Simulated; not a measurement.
**H2Se (hydrogen selenide) at HSE06/STO-3G**

Aim: the electronic atomisation energy of H2Se (hydrogen selenide) at HSE06/STO-3G, from 3 runs. 

The calculation is run with an electronic-structure code.

37 further runs of the same task are left out: 3 that didn't finish, 34 set aside as unsound or not needed.

## Step 1: The system as given

H2Se has 3 atoms, charge 0, and is taken as a singlet. SMILES: `[SeH2]`. The shape is that of a PBE0-D4/def2-TZVP optimisation.

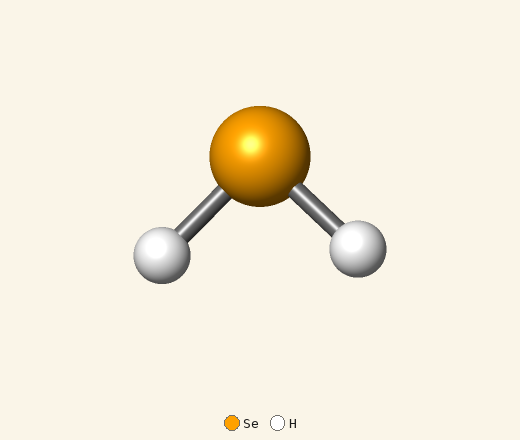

Viewed from a chosen angle; selenium orange, hydrogen white.

## Step 2: The energy at HSE06/STO-3G

molecule.yaml reads:

```yaml
crystal:
  periodic: [false, false, false]
  atoms:
    - {symbol: Se, position_ang: [0.560660, -0.274700, 0.280190]}
    - {symbol: H, position_ang: [0.045430, 1.091880, 0.143880]}
    - {symbol: H, position_ang: [-0.606090, -0.817190, -0.424060]}
basis:
  gaussian: {orbitals: STO-3G}
accuracy: high
hamiltonian: {xc: {name: HSE06}}
```

Command:

```bash
dft run molecule.yaml --threads 1 --pin off --max-ram 3480MiB --events-out events.jsonl --progress --plain --runs-dir runs
```

The program printed:

```text
Warning: RAYON_NUM_THREADS=1 ignored (pool sized by the plan → 1); use --threads N
Functional definition: HSE06
  name "HSE06"
  parameter a = 0.25
  parameter omega = 0.11/bohr
  exchange = pbe_x - a*pbe_x_sr(omega) + a*exact_x_sr(omega)
  correlation = pbe_c
236 factors; integrals over basis functions are off by at most 1.7e-8 eV
39 factors; integrals over basis functions are off by at most 9.7e-10 eV
mean field evaluation 1: about -64649.5035 eV, gradient 6.1e0 eV
mean field evaluation 2: about -64649.6142 eV, gradient 4.0e0 eV
mean field evaluation 4: about -64649.6904 eV, gradient 2.2e-2 eV
mean field evaluation 8: about -64649.6764 eV, gradient 5.3e-5 eV
mean field -64649.67644161 eV, -2375.8317881047 hartree, gradient 4.8e-8 eV, S^2 0.000000; 0 other end points of the search recorded, 0 dependent functions left out
reference -64649.67644304 eV, -2375.8317881570 hartree; 18, 18 occupied and 2, 2 virtual orbitals, 236 factors
Total energy: -64649.67644304 eV, -2375.8317881570 hartree
```

It took 0.79 s on 1 thread of Arm Neoverse V1, shared host.

## Step 3: The H atom

job.yaml reads:

```yaml
crystal:
  periodic: [false, false, false]
  atoms:
    - {symbol: H, position_ang: [0.000000, 0.000000, 0.000000]}
basis:
  gaussian:
    orbitals: STO-3G
magnetization:
  spin_polarized: true
  initial_magnetization: 1
hamiltonian:
  xc: {name: HSE06}
accuracy: high
```

Command:

```bash
dft run job.yaml --threads 1 --pin off --max-ram 3480MiB --events-out events.jsonl --progress --plain --runs-dir runs
```

The program printed, cut to the lines that bear on the results:

```text
Warning: RAYON_NUM_THREADS=1 ignored (pool sized by the plan → 1); use --threads N
[... 6 set-up lines as earlier in the session ...]
1 factors; integrals over basis functions are off by at most 4.6e-10 eV
1 factors; integrals over basis functions are off by at most 1.8e-10 eV
mean field evaluation 1: about -12.6861 eV, gradient 0.0e0 eV
mean field evaluation 2: about -12.6860 eV, gradient 0.0e0 eV
mean field -12.68600353 eV, -0.4662020310 hartree, gradient 0.0e0 eV, S^2 0.750000; 0 other end points of the search recorded, 0 dependent functions left out
reference -12.68600463 eV, -0.4662020713 hartree; 1, 0 occupied and 0, 1 virtual orbitals, 1 factors
Total energy: -12.68600463 eV, -0.4662020713 hartree
```

Wall time 0.14 s (1 thread of Arm Neoverse V1, shared host).

## Step 4: The Se atom

in.yaml reads:

```yaml
crystal:
  periodic: [false, false, false]
  atoms:
    - {symbol: Se, position_ang: [0.000000, 0.000000, 0.000000]}
basis:
  gaussian:
    orbitals: STO-3G
total_charge: 0
magnetization:
  spin_polarized: true
  initial_magnetization: 2
hamiltonian:
  xc: {name: HSE06}
accuracy: high
```

Command:

```bash
dft run in.yaml --threads 1 --pin off --max-ram 3480MiB --events-out events.jsonl --progress --plain --runs-dir runs
```

The program printed, cut to the lines that bear on the results:

```text
Warning: RAYON_NUM_THREADS=1 ignored (pool sized by the plan → 1); use --threads N
[... 6 set-up lines as earlier in the session ...]
138 factors; integrals over basis functions are off by at most 4.8e-9 eV
26 factors; integrals over basis functions are off by at most 2.5e-10 eV
mean field evaluation 1: about -64615.6151 eV, gradient 1.5e-1 eV
mean field evaluation 2: about -64615.6152 eV, gradient 1.2e-3 eV
mean field evaluation 4: about -64615.6162 eV, gradient 1.2e-6 eV
mean field evaluation 8: about -64615.6162 eV, gradient 1.1e-8 eV
mean field -64615.61622693 eV, -2374.5800983020 hartree, gradient 1.1e-8 eV, S^2 2.000000; 0 other end points of the search recorded, 0 dependent functions left out
reference -64615.61622813 eV, -2374.5800983460 hartree; 18, 16 occupied and 0, 2 virtual orbitals, 138 factors
Total energy: -64615.61622813 eV, -2374.5800983460 hartree
```

Run time: 0.87 s. Hardware: 1 thread of Arm Neoverse V1, shared host; peak memory 0.091 GiB.

## Step 5: Outcome

Level: HSE06/STO-3G.

| quantity | value |
| --- | --- |
| molecule: total energy | -2375.83179 Eh |
| H atom: total energy | -0.46620 Eh |
| H atom: ⟨S²⟩ | 0.750 |
| Se atom: total energy | -2374.58010 Eh |
| Se atom: ⟨S²⟩ | 2.000 |
| electronic atomisation energy | 8.688 eV |

What this shows: Taking the molecule apart into free atoms costs 8.69 eV (200 kcal/mol), before zero-point energy and without spin-orbit coupling. In a minimal basis such a difference can be off by several eV, whatever the method.
